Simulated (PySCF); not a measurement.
# C₃H₉NO₂Si (SMILES CON(C)C(=O)[SiH3]): what the fields show

Input

```
{"job": {"kind": "nmr", "xc": "PBE0", "basis": "pcSseg-1", "pop": false}, "charge": 0, "multiplicity": 1}
C     -1.928590    -1.349782     0.091616
O     -0.909916    -0.597909    -0.525578
N     -0.568901     0.544659     0.286769
C     -0.337644     1.682871    -0.565436
C      0.616610     0.047287     0.967558
O      0.518246    -0.276478     2.119221
Si     2.231581    -0.282612    -0.032982
H     -2.846399    -0.763538     0.185702
H     -2.091442    -2.202041    -0.565509
H     -1.618166    -1.696022     1.081651
H     -1.263377     1.902448    -1.095233
H     -0.081624     2.522025     0.078924
H      0.465306     1.518124    -1.294311
H      2.939630    -1.317298     0.709600
H      1.893817    -0.707706    -1.388257
H      2.980868     0.975972    -0.053736
```

Launched as:

```sh
OMP_NUM_THREADS=1 python ens_run.py task.json out
```

Geometry: GFN2-xTB.

The calculation used PBE0/pcSseg-1, SCF density, gas phase, non-relativistic in PySCF.

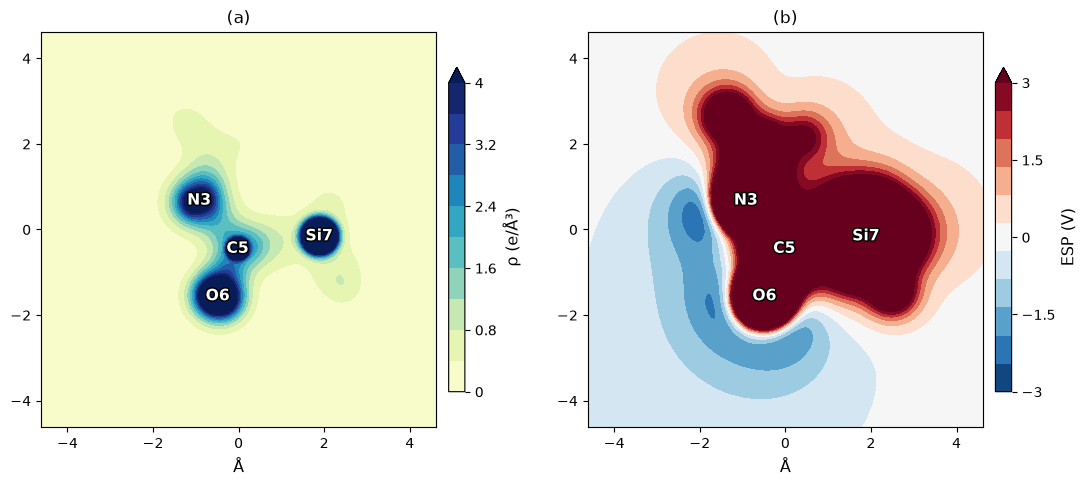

Figure 1. (a) total electron density; (b) electrostatic potential on the plane of atoms O6, C5 and Si7.

**What do the fields say about this system?**

The plane passes through N, C, O and Si nuclei. C–O (1.20 Å): ρ at the midpoint is about 3.4 e/Å³. C–N (1.45 Å): the density is about 2 e/Å³ at the midpoint. C–Si (1.93 Å): the density is about 0.9 e/Å³ at the midpoint. In this plane, outside the dense part of the molecule, the potential is most negative (−2.2 V) near N3.

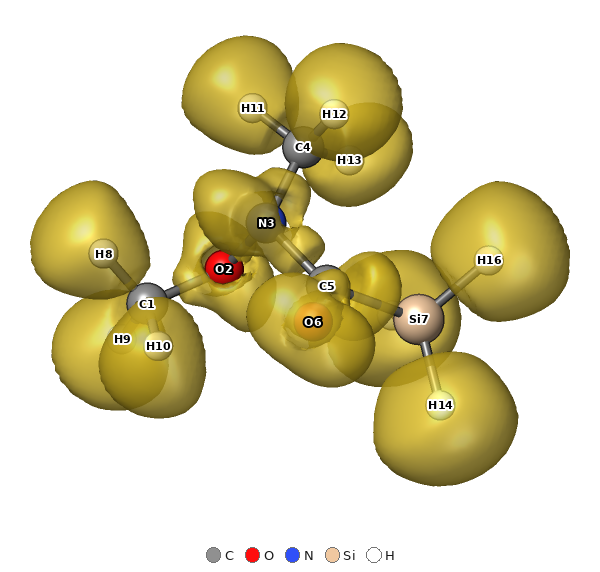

Figure 2. Isosurface of the ELF at 0.75 (yellow), seen across its widest extent. Core shells and regions of very low density are left out.

**Identify the bonds, lone pairs and shells in this picture.**

The ELF exceeds this value in one region between bonded C–Si atoms (shared pairs), nine regions around hydrogen nuclei, one region on N in which the atom's valence shell and bonds are merged and two regions on O in which the atom's valence shell and bonds are merged. Along the contacts the grid gives the following. C–O (1.20 Å): the ELF peaks at about 0.85 between the atoms (a multiple bond). C–N (1.44 Å): the ELF peaks at about 0.95 between the atoms: localised, covalent bonding.

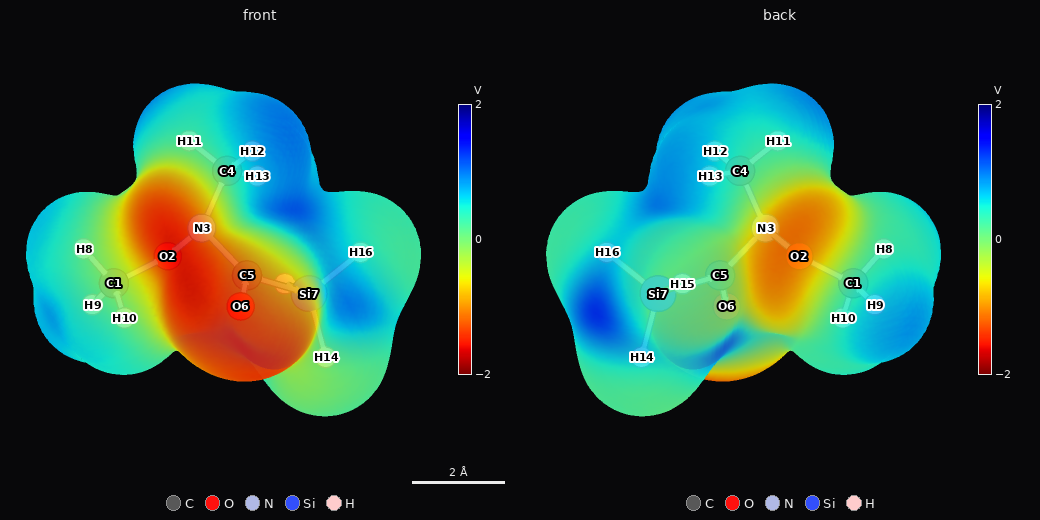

Figure 3. The molecular electrostatic potential painted on the density surface at 0.002 e/bohr³, seen from the front and from behind; the colour scale runs from red (negative) to blue (positive).

**Describe the electrostatic potential map.**

The most negative region (about −1.6 V, or −37 kcal/mol for a unit charge) lies over N3 and O6, the most positive (about +1.2 V, or +28 kcal/mol for a unit charge) over Si7.

Timing: the PBE0/pcSseg-1 NMR shielding run behind this (16 atoms in its input) needed 28 s of wall time on one thread of AMD EPYC 7B13, with a peak memory of 0.8 GiB. The host was shared with other jobs.
